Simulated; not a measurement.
C2H7BOS: several calculations on one system

### Relaxation

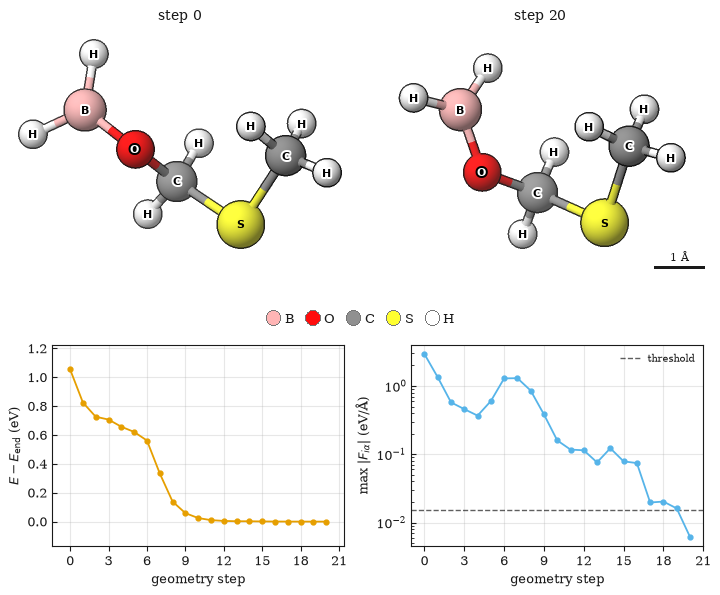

First and last geometry of a relaxation of C₂H₇BOS, with the history of the run. A ball-and-stick model, seen at a tilt.

The run was meant to prepare an end point of a later path (torsion) calculation, from a guessed geometry; whether the relaxed structure still is that end point isn't judged here.

These are results of RKS BHLYP/6-31G* in the program, not measurements. Set-up: no spin polarisation; force threshold 0.015 eV/Å; at most 40 steps.

> Did the run converge, and what did it change?

It converged. The largest move after the best rigid fit is that of an H atom, 1.45 Å. By element the largest moves are H 1.45 Å, O 0.72 Å, C 0.39 Å, B 0.36 Å, S 0.19 Å. Among the contacts that change: B–O 1.442 → 1.338 Å, C–S 1.762 → 1.808 Å, C–H 1.131 → 1.085 Å, C–O 1.438 → 1.406 Å. Bond angles that change, for instance: B–O–C 110.6° → 122.6°, H–B–H 115.8° → 122.6°, S–C–H 112.3° → 105.9°. Among other motions, groups turn about B–O by about 90°, C–O by about 65°. After 20 geometry steps the energy has fallen by 1.055 eV. The largest force component goes from 2.9 to 0.0062 eV/Å.

```
step  E − E(0), eV  largest force component, eV/Å
   0        0.0000                         2.9282
   1       -0.2297                         1.3407
   2       -0.3282                         0.5755
   3       -0.3478                         0.4581
   4       -0.3975                         0.3681
   5       -0.4336                         0.6019
   6       -0.4930                         1.2925
   7       -0.7208                         1.3025
   8       -0.9160                         0.8563
   9       -0.9961                         0.3830
  10       -1.0303                         0.1596
  11       -1.0448                         0.1171
  12       -1.0501                         0.1143
  13       -1.0525                         0.0760
  14       -1.0526                         0.1224
  15       -1.0538                         0.0787
  16       -1.0543                         0.0742
  17       -1.0547                         0.0197
  18       -1.0549                         0.0203
  19       -1.0550                         0.0161
  20       -1.0550                         0.0062
```

### Relaxation

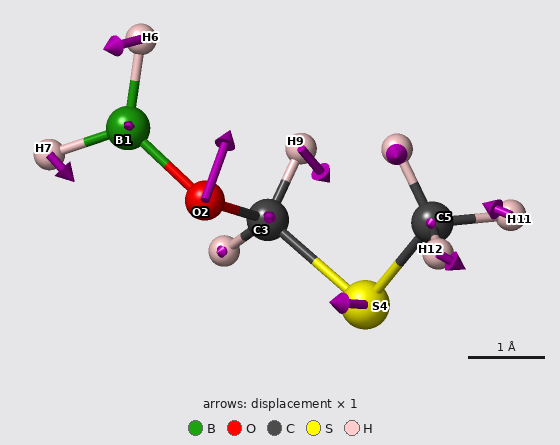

This is a relaxation of C2H7BOS. The starting structure is drawn; purple arrows show the displacements, at their true length. The two geometries are superimposed by the best rigid fit.

A ball-and-stick model, seen from a free direction.

The run was meant to prepare an end point of a later path (torsion) calculation, from a guessed geometry; whether the relaxed structure still is that end point isn't judged here.

Computed with RKS BHLYP/6-31G*.

Input
```yaml
crystal:
  periodic: [false, false, false]
  atoms:
    - { symbol: B, position_ang: [0.1879, 1.5176, 1.679] }
    - { symbol: O, position_ang: [0.0442, 0.191, 1.1329] }
    - { symbol: C, position_ang: [-0.915, 0.1864, 0.0618] }
    - { symbol: S, position_ang: [-0.9246, -1.4927, -0.6062] }
    - { symbol: C, position_ang: [0.6733, -1.5161, -1.3493] }
    - { symbol: H, position_ang: [0.9364, 2.332, 1.2272] }
    - { symbol: H, position_ang: [-0.5389, 1.903, 2.5568] }
    - { symbol: H, position_ang: [-1.8615, 0.4761, 0.4319] }
    - { symbol: H, position_ang: [-0.5796, 0.8949, -0.7041] }
    - { symbol: H, position_ang: [1.15958, -0.56023, -1.1938] }
    - { symbol: H, position_ang: [0.52051, -1.665, -2.45949] }
    - { symbol: H, position_ang: [1.27251, -2.35268, -0.96153] }
basis:
  gaussian: { orbitals: "6-31G*" }
hamiltonian:
  xc: { name: BHLYP }
relax:
  f_tol: 0.015
  max_steps: 40
```

Launched with:
```bash
dft run input.yaml --threads 2 --pin off --max-ram 3072MiB --backend cpu --events-out ev --progress --plain --runs-dir out
```

> Which element moves most?

Oxygen: up to 1.16 Å, against 0.75 Å for hydrogen.

> What happened in the run?

Over 20 accepted moves (25 points after the start) the energy falls by 26.8 kcal/mol. Largest force component: 2.9 eV/Å at the start, 0.0084 eV/Å at the end. The line search rejected the trial steps at points 12, 18, 19, 22, 23 of the run, counted from 0. The forces were under the threshold at step 20 (counted from 0), but the run went on from there. The atom that moves furthest after the best rigid fit is O2 (1.16 Å). By element the largest moves are O 1.16 Å, H 0.75 Å, S 0.66 Å, C 0.17 Å, B 0.12 Å. Among the contacts that change: B1–O2 1.442 → 1.340 Å, S4–C5 1.762 → 1.811 Å, C5–H11 1.131 → 1.086 Å, O2–C3 1.438 → 1.406 Å. Bond angles that change, for instance: B1–O2–C3 110.6° → 122.4°, H6–B1–H7 115.8° → 122.7°, O2–C3–S4 106.4° → 112.8°. Among other motions, groups turn about B1–O2 by about 95°, O2–C3 by about 80°, S4–C5 by about 55°.

### Path

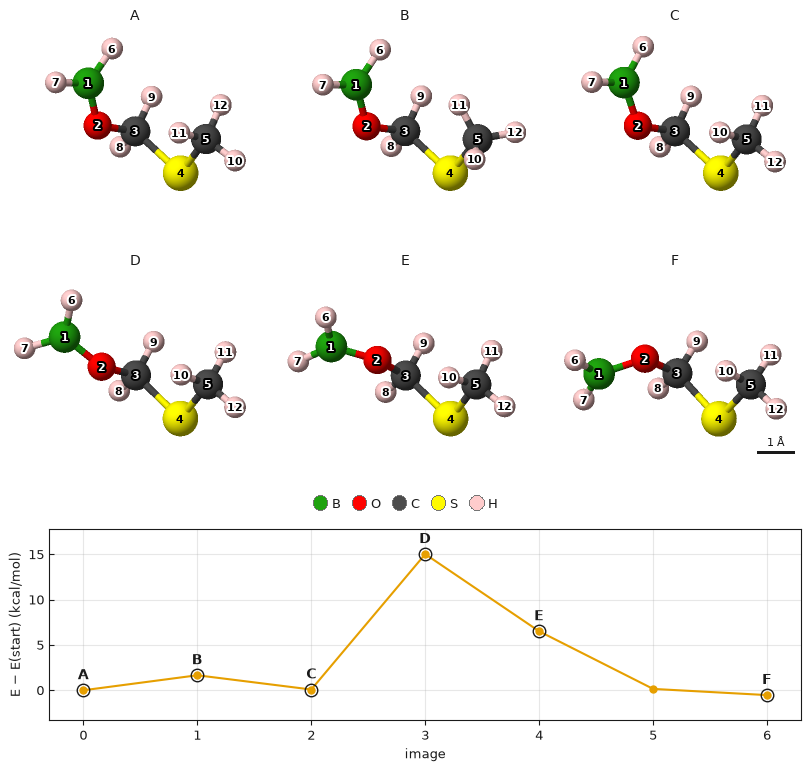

A search for the minimum-energy path of C2H7BOS by the nudged elastic band. Images are numbered from 0 (start) to 6 (end). Frames A to F are images 0, 1, 2, 3, 4, 6. A ball-and-stick model, seen from a free direction.

All numbers below come from an electronic-structure code, RKS BHLYP/6-31G*.

Input file:
```yaml
crystal:
  periodic: [false, false, false]
  atoms:
    - { symbol: B, position_ang: [0.323189, 1.265104, 1.476975] }
    - { symbol: O, position_ang: [-0.669219, 0.407401, 1.211075] }
    - { symbol: C, position_ang: [-1.235057, 0.276597, -0.069623] }
    - { symbol: S, position_ang: [-0.988638, -1.362168, -0.774394] }
    - { symbol: C, position_ang: [0.801236, -1.323265, -1.029722] }
    - { symbol: H, position_ang: [0.763899, 1.962932, 0.61379] }
    - { symbol: H, position_ang: [0.73126, 1.290112, 2.591346] }
    - { symbol: H, position_ang: [-2.308421, 0.40373, 0.017646] }
    - { symbol: H, position_ang: [-0.834344, 1.036547, -0.735304] }
    - { symbol: H, position_ang: [1.078204, -2.269208, -1.481927] }
    - { symbol: H, position_ang: [1.327098, -1.22446, -0.086164] }
    - { symbol: H, position_ang: [1.087793, -0.518622, -1.699698] }
basis:
  gaussian: { orbitals: "6-31G*" }
hamiltonian:
  xc: { name: BHLYP }
neb:
  order_check: false
  images: 5
  f_tol: 0.05
  max_iterations: 60
  initial_path: idpp
  final_atoms:
    - { symbol: B, position_ang: [0.25638176, 1.52227505, 1.69041626] }
    - { symbol: O, position_ang: [0.18526563, 1.03778728, 0.44292558] }
    - { symbol: C, position_ang: [-0.92621765, 0.31209318, -0.02017881] }
    - { symbol: S, position_ang: [-0.62481116, -1.46430447, -0.07669546] }
    - { symbol: C, position_ang: [0.68530791, -1.50063501, -1.32587305] }
    - { symbol: H, position_ang: [1.25114623, 2.09664771, 1.98992819] }
    - { symbol: H, position_ang: [-0.65962227, 1.38508364, 2.44237069] }
    - { symbol: H, position_ang: [-1.78588789, 0.45757986, 0.62732056] }
    - { symbol: H, position_ang: [-1.15737506, 0.67707008, -1.01501442] }
    - { symbol: H, position_ang: [1.52370317, -0.88946039, -1.01312387] }
    - { symbol: H, position_ang: [0.31782699, -1.15902185, -2.28848498] }
    - { symbol: H, position_ang: [1.01128232, -2.53041507, -1.41959069] }
```

Launched with:
```bash
dft run input.yaml --threads 2 --pin off --max-ram 3072MiB --backend cpu --events-out ev --progress --plain --runs-dir out
```

Read off the barrier and say what moves.

Answer. The path has more than one stage, and so few images may leave a stage unresolved. No bond forms or breaks between the ends. Among the angles between lasting bonds that change up to the highest image: B1–O2–C3 122.6° → 140.2°, S4–C5–H12 111.4° → 107.2°. Forward barrier 15.0 kcal/mol, backward barrier 15.6 kcal/mol, with image 3 at the top; the reaction energy is −0.5 kcal/mol. The profile has 2 maxima (images 1, 3) with a dip at image 2 (+0.1 kcal/mol), so the process runs in steps. The band converged in 22 iterations. The largest component of the band force went from 1.4 to 0.029 eV/Å. The climbing image converged on the top of the path. Its vibrational analysis gives one imaginary mode (460i cm⁻¹), as a transition state must have.

The run took 4.4 min on 2 threads of Arm Neoverse V1, with other jobs on the host, peak memory 0.2 GiB.
